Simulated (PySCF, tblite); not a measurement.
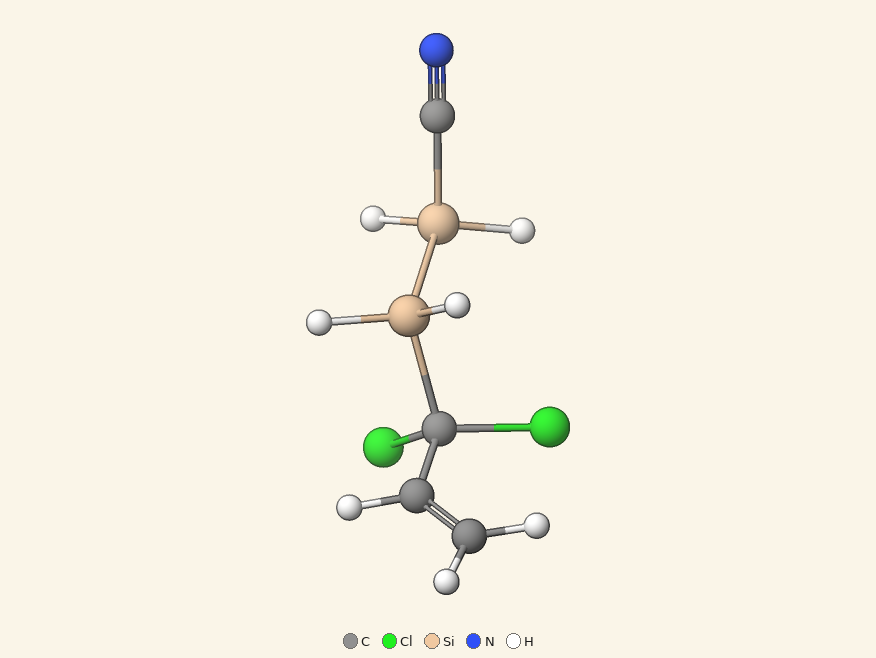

Rendered structure (ball-and-stick style).

The geometry was computed by an optimisation with GFN2-xTB. A GFN2-xTB frequency run at this geometry shows a minimum.

Identify the structure.

It has 16 atoms: 4 carbon, 7 hydrogen, 2 chlorine, 1 nitrogen and 2 silicon (C4H7Cl2NSi2). As SMILES it reads `C=CC(Cl)(Cl)[SiH2][SiH2]C#N`. It has no ring. Among its groups: nitrile, alkene, C–Cl bond, Si–H bond. This geometry has C1 symmetry. Coordination: 2 C trigonal planar; 1 C tetrahedral; 2 Si tetrahedral; 1 C linear.

The parts below concern this one geometry. Atoms keep their numbers from picture to picture.

## Electronic properties

A GFN2-xTB frequency run at this geometry shows a minimum. Properties computed with PBE0/pcSseg-1, gas phase (PySCF 2.14.0).

Predict the main results.

- dipole moment: 3.63 D
- HOMO energy (Kohn–Sham orbital): −8.13 eV
- LUMO energy (Kohn–Sham orbital): −1.29 eV
- HOMO–LUMO gap: 6.84 eV

## NMR shielding

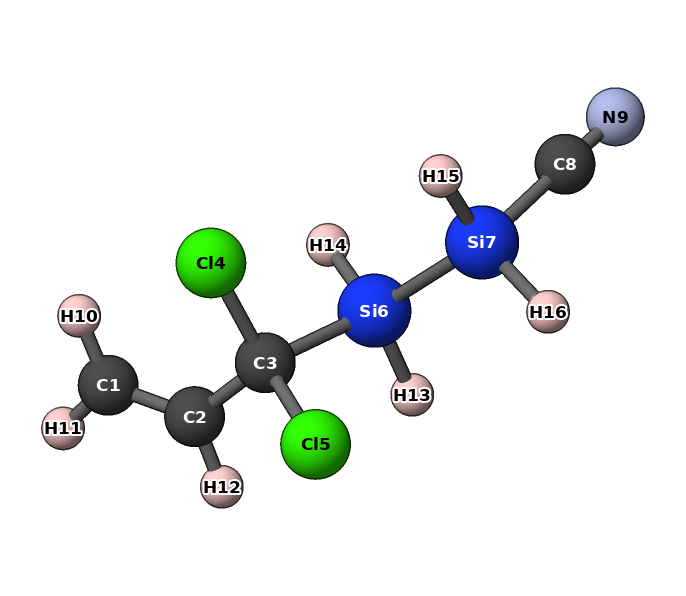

A GFN2-xTB frequency run at this geometry shows a minimum. Level of theory: GIAO PBE0/pcSseg-1 NMR shielding, non-relativistic, gas phase (PySCF 2.14.0). Principal shieldings σ11 ≤ σ22 ≤ σ33, span Ω = σ33 − σ11, skew κ = 3(σiso − σ22)/Ω.

> Which Si atom has the most anisotropic shielding?

Si6, with a span of 120 ppm.

Give the shielding tensors of the Si atoms.

| atom | σ11 | σ22 | σ33 | σiso | Ω | κ |
| --- | --- | --- | --- | --- | --- | --- |
| Si6 | 328.8 | 373.4 | 448.5 | 383.6 | 119.7 | 0.25 |
| Si7 | 442.5 | 459.7 | 464.8 | 455.7 | 22.3 | −0.55 |

Shieldings and span in ppm.

## Bond orders

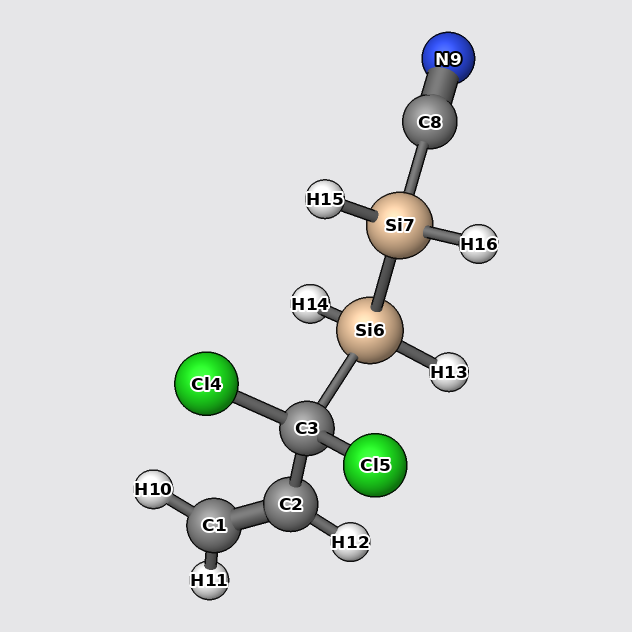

The thickness of each stick grows with its Mayer bond order. A GFN2-xTB frequency run at this geometry shows a minimum. Level of theory: PBE0/pcSseg-1 (PySCF 2.14.0).

> Which bond between heavy atoms has the highest Mayer bond order?

C8–N9, 2.93, at a length of 1.146 Å.

List the Mayer bond orders of C1–C2, C2–C3, C3–Cl4, C3–Cl5, C3–Si6, Si6–Si7, Si7–C8, C8–N9 (bonds between heavy atoms, one of each equivalent set).

| bond | Mayer order | length (Å) |
| --- | --- | --- |
| C1–C2 | 1.98 | 1.321 |
| C2–C3 | 0.94 | 1.476 |
| C3–Cl4 | 1.03 | 1.783 |
| C3–Cl5 | 1.01 | 1.804 |
| C3–Si6 | 0.72 | 1.942 |
| Si6–Si7 | 0.88 | 2.319 |
| Si7–C8 | 0.82 | 1.868 |
| C8–N9 | 2.93 | 1.146 |

The geometry is semi-empirical. Around Si such bond lengths and angles can be off by a tenth of an ångström or more and by several degrees, and values that hang on the shape move with them.

Wall time with 16 atoms in the input: PBE0/pcSseg-1 NMR shielding in PySCF, 23 s, on one thread of AMD EPYC 9R45. The hosts were shared with other jobs.
